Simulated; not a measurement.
# Y: from a guess to a relaxed structure

Aim: relax a trial structure of Y and see where it ends.

Method: DFT PBE, scalar-relativistic, plane waves, PAW.

### Step 1. Starting point

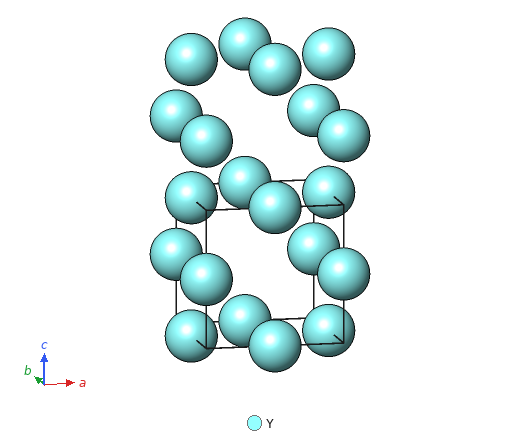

Start, viewed slightly off an axis; yttrium teal. 1×1×2 cells are drawn. Atoms on the faces are drawn again on the opposite ones.

As a file:

```cif
data_structure
_symmetry_space_group_name_H-M 'P 1'
_symmetry_Int_Tables_number 1
_cell_length_a 4.8685
_cell_length_b 4.8685
_cell_length_c 4.8685
_cell_angle_alpha 90.000
_cell_angle_beta 90.000
_cell_angle_gamma 90.000
_cell_volume 115.40
loop_
_atom_site_label
_atom_site_type_symbol
_atom_site_fract_x
_atom_site_fract_y
_atom_site_fract_z
_atom_site_occupancy
Y1 Y 0.50000 0.00000 0.00000 1
Y2 Y 0.00000 0.50000 0.00000 1
Y3 Y 0.00000 0.00000 0.50000 1
```

A structure generator made this guess: random cell by space group and Wyckoff sites (Pm-3m, No. 221). The dimensions are guesses.

### Step 2. The guess as it stands, on a coarse mesh

The input, input.yaml:

```yaml
crystal:
  lattice:
    - [4.86851082, 0.0, 0.0]
    - [0.0, 4.86851082, 0.0]
    - [0.0, 0.0, 4.86851082]
  atoms:
    - { symbol: "Y", position: [0.5, 0.0, 0.0] }
    - { symbol: "Y", position: [0.0, 0.5, 0.0] }
    - { symbol: "Y", position: [0.0, 0.0, 0.5] }
basis:
  ecutwfc: 420
kpoints:
  mp_grid: { grid: [4, 4, 4] }
hamiltonian:
  xc: pbe
scf:
  occupations: { method: gaussian, width: 0.1 }
  lower_state_search: "off"
output:
  forces: true
  stress: true
  eigenvalues: true
```

The run is started by

```console
$ dft run input.yaml --threads 1 --pin off --max-ram 2560MiB --backend cpu --events-out ev --progress --plain --runs-dir out
```

Log, shortened:

```text
[...]
SCF converged after 7 iterations
Free energy (F): -11543.823380 eV
[...]
E sigma→0 (E₀):  -11543.796531 eV
Entropy (-TS):   -0.053698 eV (-17.899 meV/atom)
Fermi energy:    7.466764 eV
[...]
--- Forces (eV/Å), atoms counted from 1 ---
  atom   1  Y     -0.00000000    -0.00000000    -0.00000000
  atom   2  Y      0.00000000     0.00000000     0.00000000
  atom   3  Y      0.00000000    -0.00000000    -0.00000000
[...]
--- Stress (GPa, compression-positive) ---
        0.138223      -0.000000       0.000000
        0.000000       0.138223       0.000000
        0.000000       0.000000       0.138223
  P = ⅓ Tr σ = 0.1382 GPa (1.382 kbar)
--- Band table (eV; the first three rows and the last of 10) ---
  k-point 0: bands = ["-35.3481", "-35.2422", "-35.2422", "-15.5705", "-15.5705", "-15.5705", "-15.2636", "-15.2636", "-15.2636", "-15.0248", "-15.0248", "-15.0248", "3.2572", "5.6844", "6.8609", "6.8609", "7.1306", "7.1306", "7.1306", "10.5174", "10.5174"]
[...]
```

Wall time 1.6 s (1 thread of Arm Neoverse V2, shared host); peak memory 0.32 GiB.

The probe gives pressure 0.1 GPa, largest force 0.00 eV/Å, gap on this mesh none (metal). A guess like this is first relaxed loosely on the coarse mesh.

### Step 3. A loose first relaxation

Edit input.yaml of step 2 so:

```diff
@@ -22 +22,6 @@
   eigenvalues: true
+relax:
+  adjacent_minimum: "off"
+  f_tol: 0.04
+  max_steps: 70
+  cell: { stress_tol: 0.4 }
```

The run is started by

```console
$ dft run input.yaml --threads 1 --pin off --max-ram 2560MiB --backend cpu --events-out ev --progress --plain --runs-dir out
```

Log, shortened:

```text
Warning: RAYON_NUM_THREADS=1 ignored (pool sized by the plan → 1); use --threads N
[...]
Pseudopotentials: kind: paw
Pseudopotential: Y, paw, valence charge 11, recommended cutoff 420 eV (normal), Y.paw
Functional definition: PBE
[...]
Crystal: 3 atoms, lattice volume = 115.395 Å³
Basis set: ecut = 420 eV, 2301 PW (Γ), exchange–correlation on 72×72×72 points (8 copies of the dense FFT grid, shifted against one another)
Bands: 21, of which v1, the nominal top of the filled ones, is band 17 counted from 1 (16 counted from 0)
Symmetry: 48 space group operations
Space group: Pm-3m (ITA 221), of the structure as read, at distance tolerance 4.9e-5 Å
k-points: 10 of 64
[...]
SCF iter   1: F=—  HF=-11543.826710 eV  |F-HF|=—  |Δ(HF+E_count)|=         —  Δρ=3.27e-3  dr2=2.09e-2  ethr=1.77e-3  ⟨swp⟩=4.0  Hψ=851  notcnv=0
[...]
Fermi energy:    7.466762 eV
[...]
--- Forces (eV/Å), atoms counted from 1 ---
  atom   1  Y      0.00000000    -0.00000000     0.00000000
  atom   2  Y      0.00000000    -0.00000000     0.00000000
  atom   3  Y      0.00000000    -0.00000000    -0.00000000
[...]
--- Stress (GPa, compression-positive) ---
        0.138224       0.000000       0.000000
       -0.000000       0.138224       0.000000
        0.000000       0.000000       0.138224
  P = ⅓ Tr σ = 0.1382 GPa (1.382 kbar)
--- Band table (eV; the first three rows and the last of 10) ---
[... band rows left out ...]
[...]
--- Relaxed structure (1 steps of the walk, 1 accepted, 1 SCFs on fresh bases) ---
  F+E_penalty+E_count = -11543.82338006 eV   max|allowed force component| = 3.015e-29 eV/Å   (the final SCF, on the basis selected at the relaxed cell)
  cell:  # Å, volume = 115.3954 Å³
    - [4.86851082, 0.0, 0.0]
    - [0.0, 4.86851082, 0.0]
    - [0.0, 0.0, 4.86851082]
  atoms:
    - { symbol: Y, position: [0.49999999999999994, 0.0, 0.0] }
    - { symbol: Y, position: [0.0, 0.49999999999999994, 0.0] }
    - { symbol: Y, position: [0.0, 0.0, 0.49999999999999994] }
```

It took 3.2 s on 1 thread of Arm Neoverse V2, shared host; peak memory 0.33 GiB.

Step by step:

| step | E - E(step 1) (eV/cell) | largest force component (eV/Å) | pressure (GPa) | volume (Å³) |
| --- | --- | --- | --- | --- |
| 1 | 0.0000 | 0.0000 | 0.14 | 115.40 |
| 2 | 0.0000 | 0.0000 | 0.14 | 115.40 |

Step 1 is the start. Step 2 repeats the geometry before it on a plane-wave basis chosen anew for that cell, so its energy need not be comparable with the rows above.

|  | before | after | change |
| --- | --- | --- | --- |
| a (Å) | 4.869 | 4.869 | 0.0 % |
| b (Å) | 4.869 | 4.869 | 0.0 % |
| c (Å) | 4.869 | 4.869 | 0.0 % |
| volume (Å³/atom) | 38.47 | 38.47 | 0.0 % |
| shortest distance (Å) | 3.443 | 3.443 | 0.0 % |
| space group (0.01 Å) | Pm-3m | Pm-3m | same |

The run keeps the 48 symmetry operations of the start, so it could not have lowered the symmetry.

### Step 4. Full relaxation

The end of the coarse run is made exact in the group found at a tolerance of 0.06 Å and reduced to its primitive cell.

Edit input.yaml of step 3 so:

```diff
@@ -12,3 +12,3 @@
 kpoints:
-  mp_grid: { grid: [4, 4, 4] }
+  mp_grid: { grid: [10, 10, 10] }
 hamiltonian:
@@ -17,3 +17,2 @@
   occupations: { method: gaussian, width: 0.1 }
-  lower_state_search: "off"
 output:
@@ -22,6 +21,10 @@
   eigenvalues: true
+  write_density: true
+  write_potential: true
+  elf: true
+  volumetric_format: npy
 relax:
   adjacent_minimum: "off"
-  f_tol: 0.04
-  max_steps: 70
-  cell: { stress_tol: 0.4 }
+  f_tol: 0.01
+  max_steps: 80
+  cell: { stress_tol: 0.05 }
```

The run is started by

```console
$ dft run input.yaml --threads 1 --pin off --max-ram 2560MiB --backend cpu --events-out ev --progress --plain --runs-dir out
```

Log, shortened:

```text
Warning: RAYON_NUM_THREADS=1 ignored (pool sized by the plan → 1); use --threads N
[...]
[... 3 set-up lines as earlier in the session ...]
[...]
Crystal: 3 atoms, lattice volume = 115.395 Å³
Basis set: ecut = 420 eV, 2301 PW (Γ), exchange–correlation on 72×72×72 points (8 copies of the dense FFT grid, shifted against one another)
Bands: 21, of which v1, the nominal top of the filled ones, is band 17 counted from 1 (16 counted from 0)
[... 2 set-up lines as earlier in the session ...]
k-points: 56 of 1000
[...]
SCF iter   1: F=—  HF=-11543.866787 eV  |F-HF|=—  |Δ(HF+E_count)|=         —  Δρ=3.60e-3  dr2=2.28e-2  ethr=1.77e-3  ⟨swp⟩=4.0  Hψ=4863  notcnv=0
[...]
  atom   3  Y      0.00000000    -0.00000000     0.00000000
[...]
--- Stress (GPa, compression-positive) ---
       -0.014138      -0.000000      -0.000000
       -0.000000      -0.014138       0.000000
       -0.000000       0.000000      -0.014138
  P = ⅓ Tr σ = -0.0141 GPa (-0.141 kbar)
--- Band table (eV; the first three rows and the last of 56) ---
[... band rows left out ...]
[...]
--- Relaxed structure (2 steps of the walk, 2 accepted, 1 SCFs on fresh bases) ---
  F+E_penalty+E_count = -11543.86301441 eV   max|allowed force component| = 5.566e-30 eV/Å   (the final SCF, on the basis selected at the relaxed cell)
  cell:  # Å, volume = 115.0016 Å³
    - [4.862967052104598, -8.024708101613482e-35, -1.6049416203226965e-35]
    - [-4.81482486096809e-35, 4.862967052104598, 0.0]
    - [1.6049416203226965e-35, 0.0, 4.862967052104598]
  atoms:
    - { symbol: Y, position: [0.5, -4.1207200714475905e-37, 2.0603600357237886e-37] }
    - { symbol: Y, position: [-1.2362160214342731e-36, 0.5, -1.0301800178618943e-37] }
    - { symbol: Y, position: [8.241440142895154e-37, -6.181080107171366e-37, 0.5] }
```

Run time: 25 s. Hardware: 1 thread of Arm Neoverse V2, shared host; peak memory 0.41 GiB.

The steps of the relaxation:

| step | E - E(step 1) (eV/cell) | largest force component (eV/Å) | pressure (GPa) | volume (Å³) |
| --- | --- | --- | --- | --- |
| 1 | 0.0000 | 0.0000 | -0.11 | 115.40 |
| 2 | -0.0002 | 0.0000 | -0.01 | 115.00 |
| 3 | -0.0001 | 0.0000 | -0.01 | 115.00 |

Step 1 is the start. Step 3 repeats the geometry before it on a plane-wave basis chosen anew for that cell, so its energy need not be comparable with the rows above.

|  | before | after | change |
| --- | --- | --- | --- |
| a (Å) | 4.869 | 4.863 | -0.1 % |
| b (Å) | 4.869 | 4.863 | -0.1 % |
| c (Å) | 4.869 | 4.863 | -0.1 % |
| volume (Å³/atom) | 38.47 | 38.33 | -0.3 % |
| shortest distance (Å) | 3.443 | 3.439 | -0.1 % |
| space group (0.01 Å) | Pm-3m | Pm-3m | same |

Forces and stress were held to the start's 48 operations: a distortion of lower symmetry was not tested.

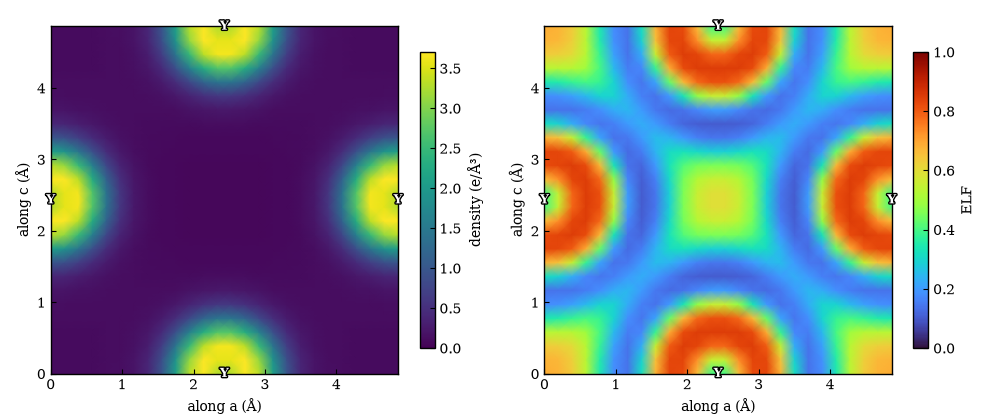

Density (left) and ELF (right) in a lattice plane of the grid's cell (edges 4.86 and 4.86 Å, at 1.000 of the third edge), which holds Y. Only atoms in the plane are labelled. Both are smooth fields of the valence electrons: close to the nuclei they are not physical.

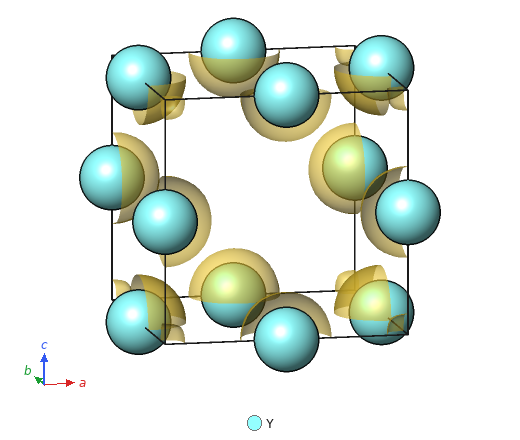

Surface of ELF = 0.63, drawn in one cell.

Maxima of ELF outside the ion cores: 0.69 between the atoms, 2.4 Å from Y.

(Part 1 of 2 ends here.)
